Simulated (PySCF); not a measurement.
Run report: C13H16Si, NMR shielding calculation

The run: NMR shielding calculation of C13H16Si, SMILES C[Si](C)(C)c1ccc2ccccc2c1. Method and program: GIAO LDA/6-31G* NMR shielding, non-relativistic, gas phase (PySCF 2.14.0).

The geometry comes from this level: GFN2-xTB. Figures and captions count atoms from 1; the log counts them from 0 in places.

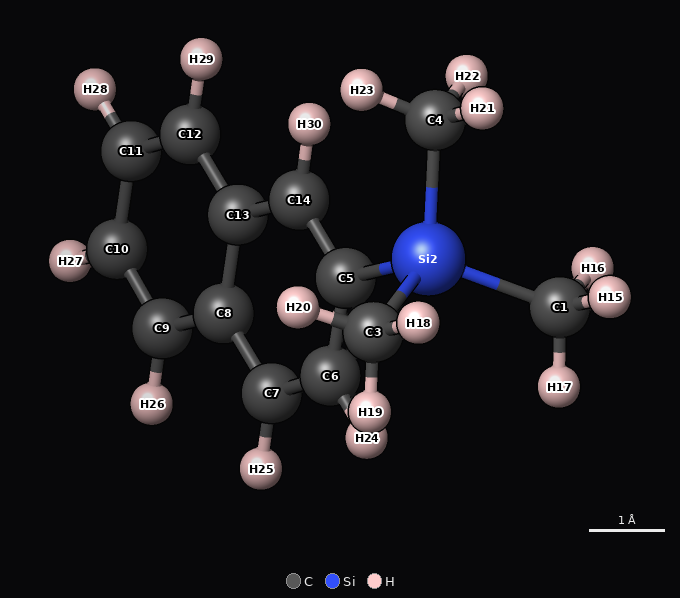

*The structure as given in the input (ball-and-stick view, seen at a tilt; atoms are numbered from 1 in the order of the input).*

Input:
```
{"job": {"xc": "LDA", "basis": "6-31G*", "kind": "nmr", "pop": false}, "charge": 0, "multiplicity": 1}
C     -3.132985    -1.594089     0.239765
Si    -2.328643     0.092029    -0.154718
C     -3.025446     0.766596    -1.799384
C     -2.707627     1.322555     1.249906
C     -0.453093    -0.148502    -0.335729
C      0.045924    -1.023992    -1.325279
C      1.384504    -1.228985    -1.492696
C      2.323872    -0.565981    -0.675241
C      3.714333    -0.749775    -0.816473
C      4.591544    -0.088016    -0.003531
C      4.118260     0.786743     0.987291
C      2.775952     0.985680     1.148084
C      1.844212     0.318075     0.325269
C      0.453724     0.500918     0.465097
H     -4.208303    -1.498249     0.356917
H     -2.737675    -2.016474     1.158848
H     -2.953186    -2.313586    -0.553156
H     -4.097941     0.924575    -1.736388
H     -2.843708     0.077847    -2.618743
H     -2.567824     1.715358    -2.063525
H     -3.778038     1.467643     1.357741
H     -2.329539     0.967062     2.203455
H     -2.265459     2.295183     1.057509
H     -0.658594    -1.540474    -1.961740
H      1.747356    -1.904012    -2.255914
H      4.074018    -1.424472    -1.580822
H      5.656235    -0.232883    -0.116816
H      4.826417     1.301037     1.620939
H      2.406355     1.658682     1.909245
H      0.107334     1.178069     1.232781
```

The first line tells a small driver script what to run in PySCF; the rest is the geometry in Å.

Command:
```bash
OMP_NUM_THREADS=1 python <driver script> task.json out
```

Log:
```
coarse grid: 25664 points
cycle   1  E = -788.5337259995  dE =  1.676e+00  |g| = 9.755e-01  |ddm| = 5.751e+00
cycle   2  E = -788.2797695984  dE =  2.540e-01  |g| = 1.351e+00  |ddm| = 2.622e+00
cycle   3  E = -788.7948205514  dE = -5.151e-01  |g| = 1.116e-01  |ddm| = 1.669e+00
cycle   4  E = -788.7964107556  dE = -1.590e-03  |g| = 8.116e-02  |ddm| = 2.166e-01
cycle   5  E = -788.7982046901  dE = -1.794e-03  |g| = 2.763e-02  |ddm| = 1.209e-01
cycle   6  E = -788.7984243131  dE = -2.196e-04  |g| = 7.715e-03  |ddm| = 3.948e-02
cycle   7  E = -788.7984391677  dE = -1.485e-05  |g| = 1.736e-03  |ddm| = 8.609e-03
cycle   8  E = -788.7984399942  dE = -8.264e-07  |g| = 4.405e-04  |ddm| = 3.006e-03
final grid: 243584 points
cycle   9  E = -788.6686649974  dE = -4.766e-05  |g| = 8.494e-03  |ddm| = 4.998e-02
cycle  10  E = -788.6686458474  dE =  1.915e-05  |g| = 1.195e-02  |ddm| = 2.386e-02
cycle  11  E = -788.6686845285  dE = -3.868e-05  |g| = 1.423e-03  |ddm| = 1.449e-02
cycle  12  E = -788.6686850197  dE = -4.911e-07  |g| = 5.320e-04  |ddm| = 2.192e-03
cycle  13  E = -788.6686850919  dE = -7.221e-08  |g| = 1.431e-04  |ddm| = 6.602e-04
cycle  14  E = -788.6686850973  dE = -5.407e-09  |g| = 3.157e-05  |ddm| = 1.813e-04
cycle  15  E = -788.6686850974  dE = -1.760e-10  |g| = 2.051e-05  |ddm| = 6.253e-05
```

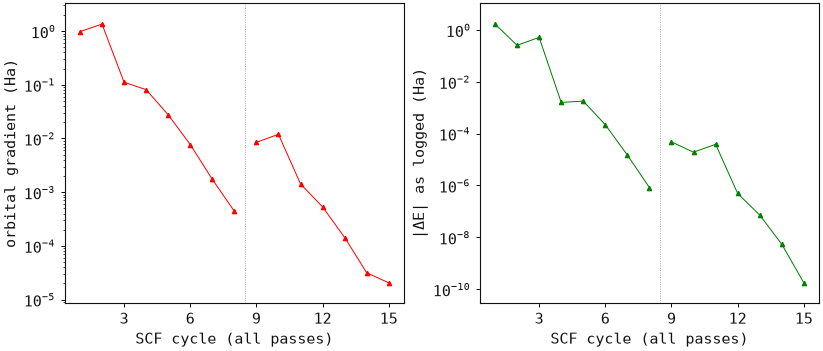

*Convergence of the self-consistent field: orbital gradient and size of the energy change against the SCF cycle. The dotted line marks the change from a coarse to the final integration grid.*

The first 8 cycles use a coarse grid, the final grid takes over at cycle 9, and the field converges after 15 cycles in all.

```
converged SCF energy = -788.6686850974

GIAO shielding tensors (ppm)
atom      isotropic    diamagn.    paramagn.     s11        s22        s33       span
  0 C      193.306     251.119     -57.814    188.588    191.910    199.420     10.832
  1 Si     396.113     888.861    -492.748    368.995    394.848    424.497     55.502
  2 C      193.304     250.830     -57.526    188.566    191.938    199.408     10.842
  3 C      196.528     252.183     -55.655    193.412    195.280    200.893      7.481
  4 C       60.433     259.768    -199.335    -14.768      5.092    190.975    205.743
  5 C       68.275     264.101    -195.826    -28.732     54.100    179.457    208.189
  6 C       70.842     264.381    -193.539    -14.620     61.195    165.951    180.572
  7 C       67.886     252.684    -184.798     -1.903      4.313    201.249    203.152
  8 C       69.890     263.256    -193.366    -15.305     58.188    166.786    182.091
  9 C       72.543     253.655    -181.112    -20.012     55.592    182.048    202.060
 10 C       72.963     255.305    -182.342    -19.541     56.519    181.910    201.451
 11 C       69.196     268.023    -198.826    -15.806     57.156    166.239    182.046
 12 C       68.791     254.521    -185.730      1.346      3.911    201.116    199.770
 13 C       63.484     270.307    -206.822    -25.863     54.354    161.963    187.826
 14 H       31.659      29.594       2.065     27.171     29.020     38.785     11.614
 15 H       31.738      31.866      -0.129     27.637     29.726     37.851     10.214
 16 H       31.445      31.412       0.032     26.229     29.878     38.227     11.998
 17 H       31.660      29.412       2.249     27.170     29.021     38.789     11.620
 18 H       31.444      31.175       0.269     26.226     29.879     38.226     12.000
 19 H       31.740      31.481       0.259     27.642     29.730     37.849     10.207
 20 H       31.649      30.168       1.481     26.657     29.673     38.616     11.958
 21 H       31.424      32.655      -1.231     27.316     28.902     38.055     10.739
 22 H       31.424      32.487      -1.063     27.300     28.918     38.054     10.754
 23 H       23.944      33.719      -9.774     18.284     22.596     30.953     12.669
 24 H       24.066      30.222      -6.156     18.778     24.482     28.937     10.159
 25 H       24.095      28.397      -4.302     19.124     24.366     28.795      9.670
 26 H       24.228      22.373       1.855     19.744     25.207     27.733      7.990
 27 H       24.233      25.197      -0.964     19.699     25.083     27.918      8.220
 28 H       24.082      34.755     -10.673     18.922     23.941     29.383     10.461
 29 H       23.949      38.799     -14.850     17.276     22.488     32.083     14.807
```

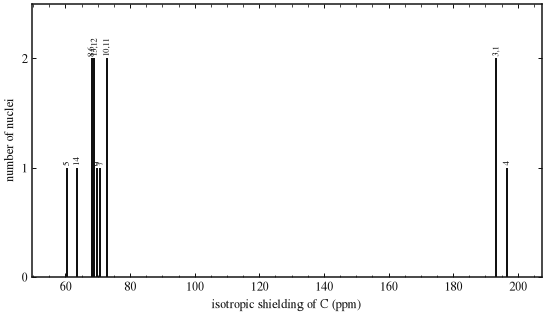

*Isotropic shieldings of the carbon nuclei in this fixed geometry, labelled by atom number; shielding grows to the right, so chemical shift grows to the left.*

The least shielded is C5 (60.4 ppm), the most shielded C4 (196.5 ppm).

Key numbers:

```json
{"quantity": "outcome", "value": "converged"}
{"quantity": "total energy", "value": "−788.668685 hartree"}
{"quantity": "HOMO", "value": "−5.27 eV"}
{"quantity": "LUMO", "value": "−1.80 eV"}
{"quantity": "dipole moment", "value": "0.30 D"}
{"quantity": "isotropic shielding, C", "value": "60.4 to 196.5 ppm"}
{"quantity": "isotropic shielding, Si", "value": "396.1 ppm"}
{"quantity": "isotropic shielding, H", "value": "23.9 to 31.7 ppm"}
{"quantity": "hardware", "value": "1 CPU thread, shared host"}
{"quantity": "wall time", "value": "90 s"}
{"quantity": "peak memory", "value": "1.1 GiB"}
```

Hardware used: one thread of AMD EPYC 7B13. The machine was shared with other jobs.
